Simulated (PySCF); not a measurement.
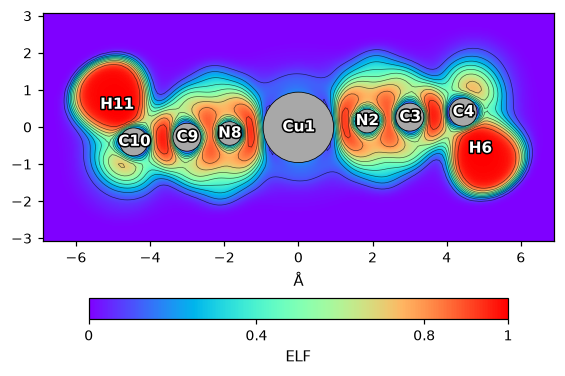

The picture shows: C4H6CuN2 (SMILES CC#[N]->[Cu+]<-[N]#CC) (charge +1). ELF on the plane of atoms C9, C10 and H11. Grey discs cover the atomic cores.

Geometry: PBE0-D3(BJ)/def2-SVP.

All numbers below come from wB97X-D/def2-SVPD, SCF density, gas phase in PySCF 2.14.0.

```xyz
13

Cu    0.0102   -0.0007    0.0018
N     0.0143   -0.0064    1.8649
C     0.0138   -0.0088    3.0190
C     0.0125   -0.0119    4.4617
H    -1.0231   -0.0554    4.8305
H     0.4920    0.9054    4.8345
H     0.5658   -0.8882    4.8308
N     0.0045    0.0001   -1.8616
C    -0.0031    0.0013   -3.0156
C    -0.0122    0.0028   -4.4582
H    -0.6328   -0.8281   -4.8254
H     1.0144   -0.1163   -4.8353
H    -0.4258    0.9540   -4.8249
```

Read the bonding off the picture.

Answer.
- Atoms in the plane: Cu, N, C and H.
- C–N (1.15 Å): the ELF peaks at about 0.85 between the atoms: a short, multiple covalent bond.
- C–C (1.44 Å): the ELF peaks at about 0.95 between the atoms, as expected for a covalent bond.
- Cu–N (1.86 Å): the ELF peaks at about 0.90 in the valence shell of N, 0.7 Å from its nucleus, and is about 0.20 at the midpoint.
- C–H (1.10 Å): the ELF climbs to about 1 towards the hydrogen, as it does in any bond to H: a covalent bond by its length.

Time and hardware: the TDDFT wB97X-D/def2-SVPD run behind this (13 atoms in its input) needed 2.8 min (wall time) on one thread of Intel Xeon 6975P-C, with a peak memory of 1.1 GiB. The host was shared with other jobs, which can slow a run.
